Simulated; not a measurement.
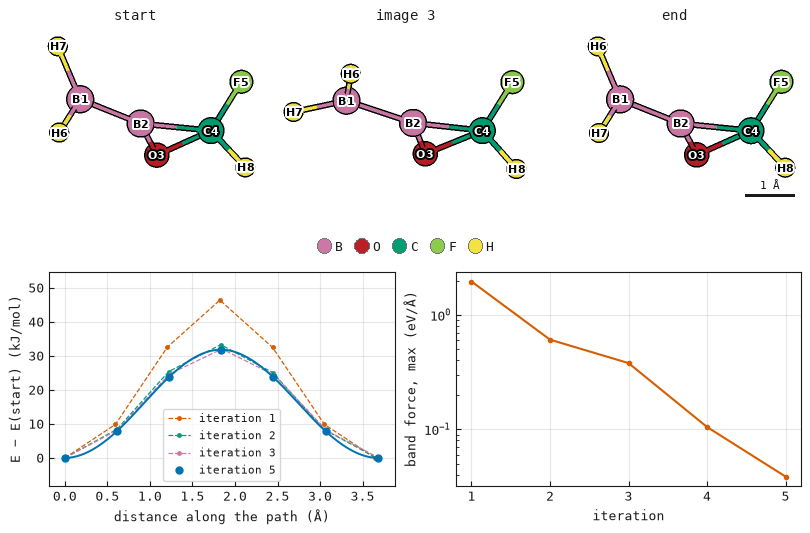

A nudged-elastic-band calculation for CH3B2FO. Images are numbered from 0 (start) to 6 (end). The plot follows the band through its iterations. Style: ball-and-stick. Shown at a tilt.

Level of theory: RKS PBE0-D4/6-31G* in the program. Run with 5 movable images; climbing image; force threshold 0.05 eV/Å; iteration limit 60; starting path by image-dependent pair potential.

**How did the profile develop, and is the result final?**

The result is final at these settings. The band converged in 5 iterations. The largest component of the band force went from 2 to 0.039 eV/Å. The climbing image converged on the top of the path. Its vibrational analysis gives one imaginary mode (298i cm⁻¹), as a transition state must have. The first iteration put the highest image at 46.4 kJ/mol. The barrier is about 31.8 kJ/mol in both directions, with image 3 at the top; the ends have the same energy.

Wall-clock times: PBE0-D4/6-31G* vibrational analysis, 58 s; PBE0-D4/6-31G* path search (8 atoms), 59 s. They ran on one thread of Intel Xeon 6975P-C (Granite Rapids). Each time covers all that its run computed. The hosts were shared, so the times are rough. The program was a development build.
